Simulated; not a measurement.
CH₆BrNSi

```xyz
10

C    -0.9256    0.9994   -0.3471
Si   -0.1200   -0.6183    0.0655
N     1.3843   -0.3478    0.8233
Br    0.0279   -1.7810   -1.8601
H    -0.2952    1.5817   -1.0236
H    -1.0923    1.5814    0.5625
H    -1.8840    0.8343   -0.8425
H    -0.9220   -1.4805    0.9623
H     2.0389    0.3019    0.4158
H     1.8712   -1.1221    1.2470
```

Geometry: PBE0-D4/def2-TZVP.

Computed with an electronic-structure code, RKS PBE0-D4/def2-TZVPP.

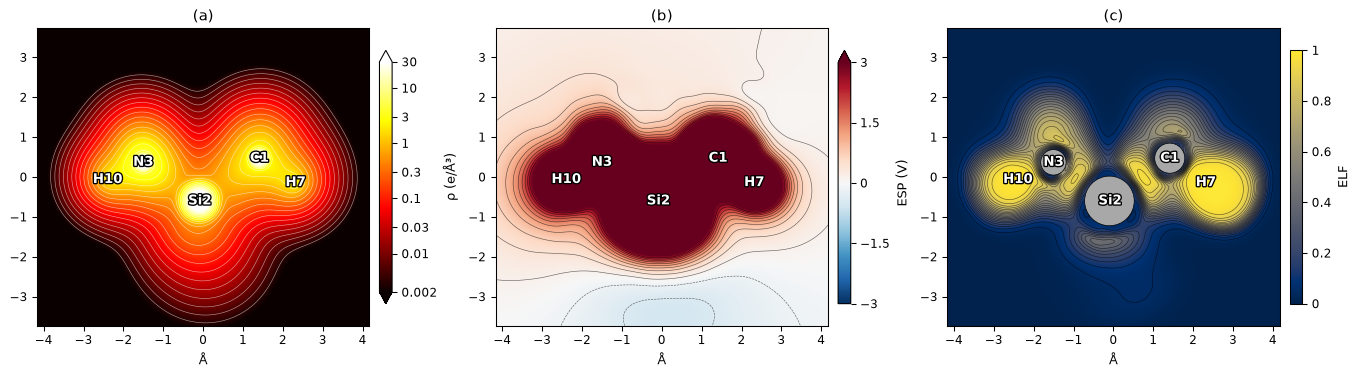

Figure 1. (a) electron density; (b) molecular electrostatic potential; (c) electron localisation function on the plane of atoms C1, Si2 and N3. Grey discs cover the atomic cores in the ELF map.

**Interpret the plot.**

- Atoms in the plane: C, Si, N and H.
- Si–N (1.71 Å): ρ is about 1.2 e/Å³ halfway; the ELF peaks at about 0.90 between the atoms: a polar covalent bond.
- C–Si (1.85 Å): the density is about 1 e/Å³ at the midpoint; the ELF peaks at about 0.95 between the atoms: a shared electron pair.
- N–H (1.01 Å): ρ is about 2.9 e/Å³ halfway; the ELF climbs to about 1 towards the hydrogen, as it does in any bond to H (an ordinary covalent bond to hydrogen).
- C–H (1.09 Å): ρ at the midpoint is about 2 e/Å³; the ELF climbs to about 1 towards the hydrogen; an ordinary covalent bond to hydrogen.
- In this plane, outside the dense part of the molecule, the potential is most negative (−0.5 V) near Br4, which lies off the plane.

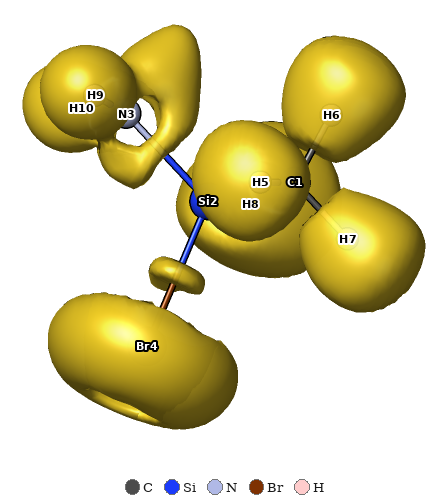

Figure 2. Isosurface of the ELF at 0.8 (yellow), seen at a tilt. Only the valence region is drawn (cores and ρ < 0.01 e/Å³ removed).

**Describe the localisation domains.**

At this value the surface marks out one region between bonded Br–Si atoms (shared pairs), one region between bonded C–Si atoms (shared pairs), four regions around hydrogen nuclei, one ring or bowl of non-bonding electrons around Br and one joined region spread over several atoms (H, N), in which their bonds and any lone pairs are merged.

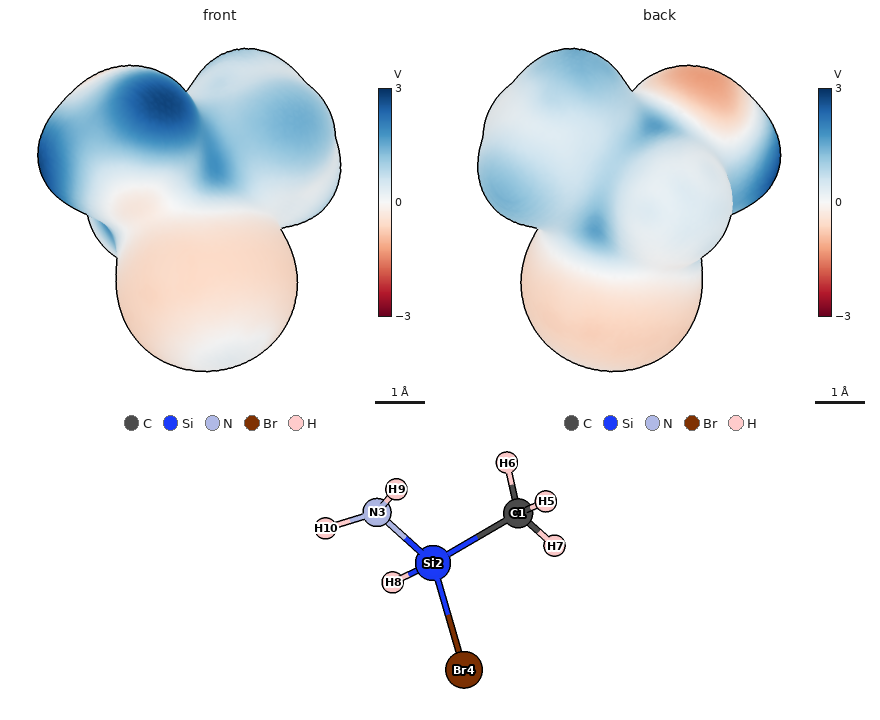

Figure 3. The electrostatic potential painted on the density surface at 0.004 e/bohr³, seen from the front and from behind; the colour scale runs from red (negative) to blue (positive). The bare structure is drawn below in the same view.

**Describe the electrostatic potential map.**

The most negative region (about −1.2 V) lies over N3, the most positive (about +2.7 V) over H9 and H10. Br4 shows a σ-hole: about +0.2 V at the tip opposite its bond, against about −0.6 V on its flanks. N3 is a likely acceptor of a hydrogen bond.

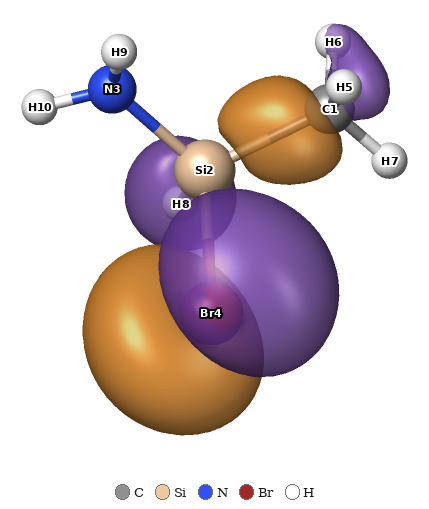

Figure 4. The HOMO−1 at ±0.1 Å⁻³ᐟ² (orange and purple are the two phases), seen across its widest extent.

**Where does this orbital lie, and at what energy?**

It lies mainly on Br4 (about 80 %) and Si2 (about 10 %); largely a lone pair of Br4. Its energy is −7.98 eV.

Time and hardware: a run of the PBE0-D4/def2-TZVPP single point behind this (10 atoms in its input) took 2.4 s (wall time) on 4 threads of Arm Neoverse V2. The command was `dft run in.yaml --threads 4 --pin off --events-out ev --progress --plain --max-ram 10444MiB`. The host was shared, and the program was a development build.
